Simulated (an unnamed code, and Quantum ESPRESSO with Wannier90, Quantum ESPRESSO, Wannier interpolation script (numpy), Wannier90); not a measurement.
## Do two codes agree on the Hall response of free-standing square Fe monolayer, spacing 2.822 A?

The same cell of free-standing square Fe monolayer, spacing 2.822 A goes through two programs. Which numbers are robust?

Calculated with the unnamed code, and Quantum ESPRESSO with Wannier90; PBEsol, plane waves, spinors with spin–orbit coupling; Wannier interpolation.

## 1. The structure

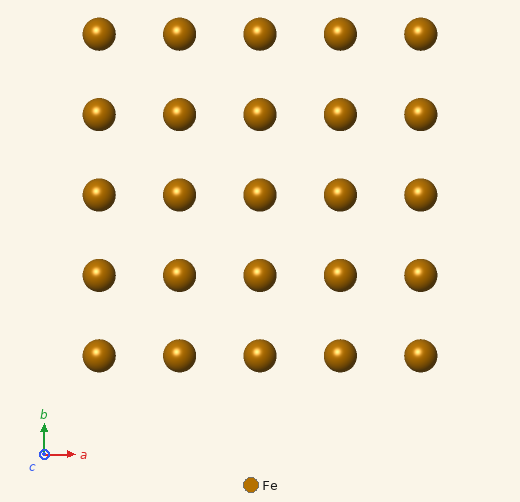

The cell as given, from above (iron orange). 4×4×1 cells are drawn. Some periodic images of atoms are drawn too.

The cell holds 1 atom: 1 Fe. Cell: a = 2.822 Å, b = 2.822 Å, c = 14.000 Å, α = 90.0°, β = 90.0°, γ = 90.0°. model lattice. Vacuum lies along c.

 

## 2. The state with spin–orbit coupling, the unnamed code

Anomalous and spin Hall currents need spin–orbit coupling here, so the states are spinors from the start. The run fixes the density and the energy scale for the windows of the Wannier step. With the coupling on, the direction of the moments lowers the symmetry and decides which components may be finite. A path through the zone is solved too, as a test for the model.

Starting order: parallel moments, majority spin along (0.00, 0.00, 1.00).

input.yaml

```yaml
crystal:
  lattice:
    - [2.822, 0.0, 0.0]
    - [0.0, 2.822, 0.0]
    - [0.0, 0.0, 14.0]
  atoms:
    - { symbol: Fe, position: [0.0, 0.0, 0.5], spin: 2.8, spin_axis: [0.0, 0.0, 1.0] }
kpoints:
  mp_grid: { grid: [7, 7, 1] }
  band_path:
    path: [[0.0, 0.0, 0.0], [0.0, 0.5, 0.0], [0.5, 0.5, 0.0], [0.0, 0.0, 0.0]]
    npoints: 15
scf:
  occupations: { method: fermi_dirac, width: 0.05 }
  n_extra_bands: 12
  max_iter: 120
hamiltonian:
  xc: pbesol
  pseudopotentials: { kind: nc_fr }
magnetization:
  noncollinear: true
  spin_orbit: true
basis:
  ecutwfc: 980.0
output:
  write_bands: true
  eigenvalues: true
checkpoint:
  write: ck
```

On the command line:

```sh
dft run input.yaml --threads 2 --pin off --max-ram 6144MiB --backend cpu --events-out ev --progress --plain --runs-dir out
```

Numbers of over 12 decimals in the logs are rounded to 6 here.

Output:

```text
Warning: basis.ecutwfc = 980 eV is below the records' recommended 1224.512381 eV, and the density's cutoff is lower with it unless basis.ecutrho_ratio is high enough to keep the records' density cutoff: compare with a run at a higher cutoff
scf.n_extra_bands = 12 over 16 filled bands (N_el = 16.0): the run solves 28 bands
Engine: dft, aarch64-unknown-linux-gnu
Pseudopotentials: kind: nc_fr
[...]
k-point 0: bands = [... 12 lower, -3.8410, -3.7763, -3.4648, -2.3448, -1.3412, -1.0667, -0.7494, -0.6972, ... 8 higher]
  k-point 1: bands = [... 12 lower, -4.0354, -3.7922, -3.5662, -2.2153, -1.3060, -1.2308, -0.6483, -0.5520, ... 8 higher]
  k-point 2: bands = [... 12 lower, -3.8491, -3.7635, -3.7555, -1.8688, -1.7577, -0.9609, -0.6052, -0.3019, ... 8 higher]
  k-point 9: bands = [... 12 lower, -2.9188, -2.3230, -1.6167, -1.5384, -0.4530, -0.0844, 1.4397, 2.0825, ... 8 higher]
[key lines of the parts left out:]
SCF converged after 12 iterations
Magnetization: |M| = 3.2386 μB,  M = (+0.0000, -0.0000, +3.2386) μB
Free energy (F): -3403.688203 eV
Fermi energy:    -1.484790 eV
```

It took 39 s on 2 threads of Arm Neoverse V2, shared host; peak memory 0.81 GiB; 77 s of CPU time.

Numbers from this step:

- Fermi energy: -1.485 eV
- magnetization: 3.239 μB

The run ends ferromagnetic, in the typed pattern.

The cutoff lies under the one recommended for these potentials, to save time; total energies need not be converged at it.

## 3. Wannier functions

The dense sums are done on a tight-binding model made from this coarse mesh. The frozen window covers the Fermi energy, where the model has to be best; the outer window reaches high to give the trial orbitals states to project on.

Trial orbitals: Fe 4s, Fe 4p and Fe 3d (18 spinor functions). The windows are counted from the Fermi energy of the run before: outer to 38.0 eV above it, frozen to 3.0 eV.

input.yaml, the sections that differ from step 2:

```yaml
kpoints:
  mp_grid: { grid: [7, 7, 1] }
checkpoint:
  read: ck
  post_process_only: true
output:
  wannier:
    kmesh: [5, 5, 1]
    projections:
      - { species: Fe, l: s, shell: 4 }
      - { species: Fe, l: p, shell: 4 }
      - { species: Fe, l: d, shell: 3 }
    seedname: w
    disentanglement:
      window: [-6.39, 36.52]
      frozen_window: [-6.39, 1.52]
      conv_tol: 1.0e-07
      mix: 0.5
    minimise: true
    conv_tol: 1.0e-05
    max_iter: 1500
    write_tb: true
    ahc: { kmesh: [15, 15, 1], sigma_tolerance_s_per_cm: 10.0 }
# crystal, scf, hamiltonian, magnetization, basis: as in step 2
```

Output:

```text
[...]
Fe: the file doesn't list 4p, so it is added from the neutral free atom
[...]
Crystal: 1 atoms, lattice volume = 111.492 Å³
Basis set: ecut = 980 eV, 7727 PW (Γ)
Bands: 28, of which v1, the nominal top of the filled ones, is band 16 counted from 1 (15 counted from 0)
Symmetry: 8 space group operations + 8 with time reversal
[...]
k-points: 10 of 49 (time reversal used)
[...]
Wannier search: line search 1 of at most 1500: gauge-dependent spread (as the search counts it) 9.0078110 Å², largest recent change 2.2e0 Å² and fall left 3.4e-2 Å² against conv_tol 1.0e-5 Å², 0 stops escaped
WARN: <dir> by an estimate from the overlaps, the levels of the selected subspace lie 0.033 eV from the frozen bands on average, midway between mesh points. Up to 0.02 eV counts as a good interpolation. More projections, another frozen window or a finer output.wannier.kmesh can bring them closer
[key lines of the parts left out:]
Magnetization: |M| = 3.2386 μB,  M = (+0.0000, +0.0000, +3.2386) μB
Free energy (F): -3403.688203 eV
Fermi energy:    -1.484790 eV
```

Wall time 5.2 min (2 threads); peak memory 2 GiB; 10 min of CPU time.

This step gave:

```
gauge-invariant spread                         : 14.86 Å²
total spread                                   : 18.88 Å²
line searches of the spread                    : 54
subspace iterations                            : 59
mean miss of frozen states between mesh points : 0.03331 eV
```

The run warns that some states missed the solver's threshold; the test on the path below shows whether that reached the model.

## 4. Berry-phase sums

Now the model is summed over the zone. Several meshes show the convergence; the finer ones use the symmetry of the state to skip equivalent points.

A script picks the subspace from the projections, lowers the spread by a short descent, and takes spin and orbital operators from the orthonormalised projections. Pairs of states closer than 0.02 eV are damped in the spin and orbital sums (the key broadening serves the optics alone). Meshes are rounded to multiples of the Wannier mesh, and the results are averaged over the point group, which imposes its zeros and equalities. The tops of the windows are set anew from the energies on the Wannier mesh. The cell holds 14.0 Å along the normal, vacuum included. Logs give S/cm of that cell; tables and results give the sheet's conductance, and components with a current or field along the normal have no meaning. The axis is that of the majority spin, which the programs print as a positive magnetization.

berry.in

```
seed = w
model = projections
fermi_energy = -1.48479
temperature = 300
threads = 2
electrons = 8
moments = 0.000 -0.000 2.999
meshes = 60 60 1  125 125 1  185 185 1
reduce_mesh = true
outer_window = -6.39 35.96
frozen_window = -6.39 1.52
subspace_iterations = 15
spread_steps = 150
start = atomic
broadening = 0.1
plane = -0.5 -0.5 -0.0  1 0 0  0 1 0
plane_points = 61
node_window = 0.2
node_mesh = 14
tight_binding_limit = true
bands_file = bands.tsv
path = 0 0 0  0 0.5 0  0.5 0.5 0  0 0 0
check_window = 1.5
```

On the command line:

```sh
python berry.py berry.in
```

Output:

```text
Wannier interpolation of Berry-phase quantities

 bands 138, functions 18, k-points 25 (5 5 1), neighbours 6
 states in the outer window: 104 to 129; frozen: 12 to 14
 subspace: Omega_I = 14.6631 A^2 after 15 iterations; least singular value of the projections 1.56e-01; spread descent 42 steps; share on the trial orbitals 0.9661
 total spread 23.4622 A^2
   n      centre (A)                     spread (A^2)
   1    0.0000    0.0000    7.0002     1.9106
   2    0.0000    0.0000    6.9998     1.9440
   3    0.0000    0.0000    6.9997     3.0252
   4    0.0000    0.0000    7.0002     3.2644
   5    0.0000    0.0000    7.0000     1.8468
   6    0.0000    0.0000    7.0000     1.9409
[...]
sums are averaged over 16 operations of the point group (8 with time reversal)
 Fermi level of the model for 8 electrons at 300 K: -1.5141 eV (-29 meV from the typed one)

 bands on the path within 1.5 eV of the Fermi level: miss against the run's own, r.m.s. 42.2 meV, largest 308 meV (533 levels)
 model ready after 3 s

 anomalous Hall conductivity at the Fermi level (S/cm)
   mesh            T = 0: yz          zx          xy    |  T: yz          zx          xy       seconds   points summed
   60   60    1          0.0         0.0      -168.2  |         0.0         0.0      -184.2       0.9      3600
  125  125    1          0.0         0.0      -170.8  |         0.0         0.0      -184.3       0.6      2275
  185  185    1          0.0         0.0      -169.4  |         0.0         0.0      -184.1       1.2      4750
 mesh 60 60 1: spin Hall z:xy x:yz y:zx     -85.9       0.3       4.9; orbital     553.6     -20.5      92.0; Nernst   0.000   0.000  -1.065
 mesh 125 125 1: spin Hall z:xy x:yz y:zx     -85.8       0.3       4.7; orbital     553.6     -20.5      91.9; Nernst   0.000   0.000  -1.078
 mesh 185 185 1: spin Hall z:xy x:yz y:zx     -85.7       0.3       4.6; orbital     553.3     -20.6      92.0; Nernst   0.000   0.000  -1.074
 without the off-diagonal position elements, mesh 125 125 1, at T:         0.0         0.0      -182.3
 largest part removed by the averaging on the shifted mesh 60 60 1 (noise of model and mesh): ahc 0, shc 0, ohc 0

 at the Fermi level, T = 300 K: states below 8.000, density of states 2.441 /eV a cell
 anomalous Nernst conductivity yz zx xy (A/(m K)):     0.000     0.000    -1.074
 plasma energies xx yy zz (eV):    3.555    3.555    0.000
 spin moment of the model (muB):    0.000    0.000    3.284
 orbital moment about the atoms (muB):   0.0000   0.0000   0.1566
 spin Hall conductivity ((hbar/e) S/cm); rows current, columns field
   x         0.0        0.0        0.0
             0.0        0.0        0.3
             0.0       -4.6        0.0
   y         0.0        0.0       -0.3
             0.0        0.0        0.0
             4.6        0.0        0.0
   z         0.0      -85.7        0.0
            85.7        0.0        0.0
             0.0        0.0        0.0
 orbital (atom-centred) Hall conductivity ((hbar/e) S/cm); rows current, columns field
   x         0.0        0.0        0.0
             0.0        0.0      -20.6
             0.0      -92.0        0.0
   y         0.0        0.0       20.6
             0.0        0.0        0.0
            92.0        0.0        0.0
   z         0.0      553.3        0.0
          -553.3        0.0        0.0
             0.0        0.0        0.0
[...]
curvature map on 61 x 61 points: largest |Omega| x y z (A^2)        0.0        0.0       16.1

 touching points of neighbouring bands within 0.2 eV: 5 found (0 s; the search isn't exhaustive)
    k (fractional)              lower band  E-EF (eV)  Chern number
  -0.4177   0.1560   0.0000        8       0.030 line or unresolved
   0.1560  -0.4177   0.0000        8       0.030 line or unresolved
  -0.2754   0.1720   0.0000        8      -0.167 line or unresolved
   0.1719  -0.2754   0.0000        8      -0.167 line or unresolved
   0.2383   0.2356   0.0000        8      -0.085 line or unresolved

 done after 7 s
```

The job ended after 7.4 s (2 threads; peak memory 0.26 GiB).

Counting electrons on the dense mesh moves the Fermi energy by -29 meV from the typed one; the mesh and smearing of the self-consistent run and the miss of the model all enter. All sums of the script use the moved value.

The model follows the run's bands within 1.5 eV of the Fermi energy to 42 meV r.m.s. and 308 meV at worst, inside the 50 and 400 meV that were set as limits.

On the meshes from coarse to fine the Hall conductance at 300 K reads -0.666, -0.666 and -0.665 e²/h. The last step changes it by under 1 %, so at the Fermi energy the sum has settled for this model.

On the meshes from coarse to fine the spin Hall component z:xy at 300 K reads -0.310, -0.310 and -0.310 (hbar/e) e²/h. The last step changes it by under 1 %, so at the Fermi energy the sum has settled for this model.

T = 300 K, mesh [185, 185, 1]. Table of anomalous Hall conductivity, xy by shift of the Fermi energy, zero at the neutral filling:

```csv
shift of the Fermi energy (eV),"anomalous Hall conductivity, xy (e²/h)"
-1.50,-0.087
-1.25,-0.078
-1.00,-0.089
-0.75,-0.129
-0.50,-0.156
-0.25,-1.58
0.00,-0.665
0.25,-0.095
0.50,-0.006
0.75,-0.009
1.00,0.139
1.25,0.099
1.50,0.089
```

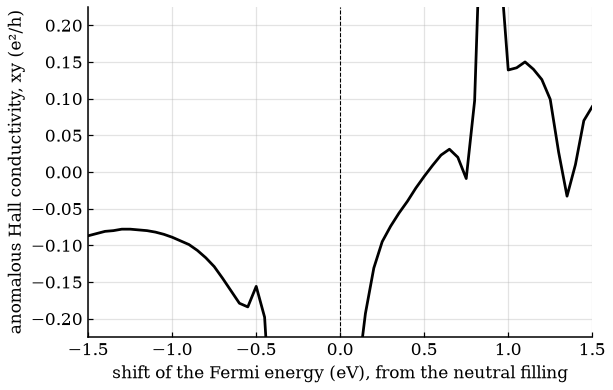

Anomalous Hall conductivity, xy against shift of the Fermi energy.

T = 300 K, mesh [185, 185, 1]. The spin Hall conductivity, z:xy by shift of the Fermi energy, zero at the neutral filling:

```csv
shift of the Fermi energy (eV),"spin Hall conductivity, z:xy ((hbar/e) e²/h)"
-1.50,0.03
-1.25,0.014
-1.00,-0.005
-0.75,-0.034
-0.50,-0.157
-0.25,-0.799
0.00,-0.310
0.25,-0.072
0.50,-0.005
0.75,-0.005
1.00,0.102
1.25,0.071
1.50,0.049
```

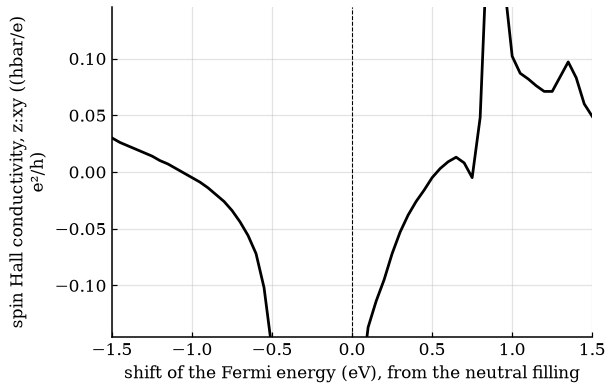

Spin Hall conductivity, z:xy against shift of the Fermi energy.

## 5. SCF on spinors, Quantum ESPRESSO

The second program starts from the same cell and the same pattern of moments (typed as fractions of the valence charge, somewhat larger).

Starting order: parallel moments, majority spin along (0.00, 0.00, 1.00).

scf.in

```
&control
  calculation = 'scf', prefix = 'w', outdir = './tmp', pseudo_dir = './pseudo'
/
&system
  ibrav = 0, nat = 1, ntyp = 1
  ecutwfc = 77
  occupations = 'smearing', smearing = 'fd', degauss = 0.003675
  nbnd = 29
  noncolin = .true., lspinorb = .true.
  starting_magnetization(1) = 0.262, angle1(1) = 0.0000, angle2(1) = 0.0000
/
&electrons
  conv_thr = 1e-09, mixing_beta = 0.4, mixing_mode = 'plain', electron_maxstep = 100
/
CELL_PARAMETERS angstrom
 2.82200000 0.00000000 0.00000000
 0.00000000 2.82200000 0.00000000
 0.00000000 0.00000000 14.00000000
ATOMIC_SPECIES
 Fe 1.0 Fe.upf
ATOMIC_POSITIONS crystal
 Fe 0.00000000 0.00000000 0.50000000
K_POINTS automatic
 7 7 1 0 0 0
```

On the command line:

```sh
OMP_NUM_THREADS=1 mpirun -n 2 pw.x -nk 2 -in scf.in > scf.out
```

Output:

```text
[excerpt: banner, timings and solver notes left out]
Program PWSCF v.7.5 starts
     bravais-lattice index     =            0
     lattice parameter (alat)  =       5.3328  a.u.
     unit-cell volume          =     752.3824 (a.u.)^3
     number of atoms/cell      =            1
     number of atomic types    =            1
     number of electrons       =        16.00
     number of Kohn-Sham states=           29
[...]
Called by *egterg:
     Called by h_psi:
     General routines
     Parallel routines
=------------------------------------------------------------------------------=
   JOB DONE.
=------------------------------------------------------------------------------=
=------------------------------------------------------------------------------=
   JOB DONE.
=------------------------------------------------------------------------------=
[key lines of the parts left out:]
total magnetization       =     0.00     0.00     3.24 Bohr mag/cell
!    total energy              =    -250.17628634 Ry
the Fermi energy is    -1.4834 ev
convergence has been achieved in  13 iterations
```

Numbers from this step:

- Fermi energy: -1.483 eV
- magnetization: 0, 0, 3.24 μB
- absolute magnetization: 3.32 μB

The run ends ferromagnetic, in the typed pattern.

## 6. States on the Wannier mesh

This interface needs every point of a uniform mesh, without symmetry, and many empty states for the outer window.

nscf.in

```
&control
  calculation = 'nscf', prefix = 'w', outdir = './tmp', pseudo_dir = './pseudo', verbosity = 'low'
/
&system
  ibrav = 0, nat = 1, ntyp = 1
  ecutwfc = 77
  occupations = 'smearing', smearing = 'fd', degauss = 0.003675
  nbnd = 89
  noncolin = .true., lspinorb = .true.
  starting_magnetization(1) = 0.262, angle1(1) = 0.0000, angle2(1) = 0.0000
  nosym = .true., noinv = .true.
/
&electrons
  conv_thr = 1e-09, mixing_beta = 0.4, mixing_mode = 'plain', electron_maxstep = 100, diago_full_acc = .true.
/
CELL_PARAMETERS angstrom
 2.82200000 0.00000000 0.00000000
 0.00000000 2.82200000 0.00000000
 0.00000000 0.00000000 14.00000000
ATOMIC_SPECIES
 Fe 1.0 Fe.upf
ATOMIC_POSITIONS crystal
 Fe 0.00000000 0.00000000 0.50000000
K_POINTS crystal
25
 0.0000000000 0.0000000000 0.0000000000 0.04000000
 0.0000000000 0.2000000000 0.0000000000 0.04000000
 0.0000000000 0.4000000000 0.0000000000 0.04000000
 ... (the rest of the uniform mesh)
```

On the command line:

```sh
OMP_NUM_THREADS=1 mpirun -n 2 pw.x -nk 2 -in nscf.in > nscf.out
```

Output:

```text
[excerpt: banner, timings and solver notes left out]
[banner, memory and clock lines left out]
     bravais-lattice index     =            0
     lattice parameter (alat)  =       5.3328  a.u.
     unit-cell volume          =     752.3824 (a.u.)^3
     number of atoms/cell      =            1
     number of atomic types    =            1
     number of electrons       =        16.00
     number of Kohn-Sham states=           89
     kinetic-energy cutoff     =      77.0000  Ry
     charge density cutoff     =     308.0000  Ry
[...]
19.0704  19.5552  19.5922  19.6464  19.6814  19.6834  19.7489  19.8063
    20.0474  20.2710  20.2949  20.3646  20.6247  20.8849  22.2634  22.7743
    23.1797  23.4732  24.2926  24.6351  24.7134  24.7757  24.7994  24.8171
    25.0091  25.1506  25.6598  25.7377  26.3348  26.4680  26.7342  26.8479
    26.9566
     the Fermi energy is    -1.5206 ev
     (compare with:    -1.4834 eV, computed in scf)
     XML data file, pseudopotentials, collected wavefunctions
```

## 7. The interface to Wannier90

Overlaps between neighbouring points give spreads and the position operator; the spin matrices serve the spin current.

pw2wan.in

```
&inputpp
  outdir = './tmp', prefix = 'w', seedname = 'w'
  write_mmn = .true., write_amn = .true., write_spn = .true., spn_formatted = .true.
/
```

On the command line:

```sh
OMP_NUM_THREADS=1 mpirun -n 2 pw2wannier90.x -in pw2wan.in > pw2wannier90.out
```

Output:

```text
[excerpt: banner, timings and solver notes left out]
[banner, memory and clock lines left out]
     Reading nscf_save data
     ./tmp/w.save/
     IMPORTANT: XC functional enforced from input :
     Exchange-correlation= PBESOL
                           (   1   4  10   8   0   0   0)
     Any further DFT definition will be discarded
     Please, verify this is what you really want
     Reading collected, re-writing distributed wavefunctions
      Spin CASE ( non-collinear )
  Wannier mode is: standalone
  -----------------
  *** Reading nnkp
  -----------------
[...]
0.000000    0.000000    2.480510  1  1  1    1.000000
[... cut ...]
  *** Compute  A projections
  Number of local k points =       25
  AMN calculated
  ---------------
  *** Compute  M
  ---------------
  Number of local k points =       25
  MMN calculated
  ------------------
  *** Compute  Spin
  ------------------
  Number of local k points =       25
  SPIN calculated
  *** Orbital terms are not computed
  *** SHC terms are not computed
  ----------------
  *** Write bands
  ----------------
  *** Plot info is not printed
  *** Parity info is not printed
  ------------
  *** Stop pp
  ------------
     Internal routines:
     Internal routines:
```

[end of part 1 of 2]

[Logs and program files are shortened in this print: banners, set-up blocks, solver, clock and traceback lines can be left out without a mark of their own.]

[Logs are printed without paths, hosts, clocks, repeated set-up lines and the standing remarks that a program may print on its own settings, such as how far it seeks lower states.]

[Hosts, paths, dates, database ids (printed as entryN), source tags and the programs' standing remarks are cut or masked in the printed files.]

[Where a cell is said to come from a database of computed structures, the database is the Materials Project.]

[Lattice constants of own cells that a recipe calls measured were typed without a cited source.]
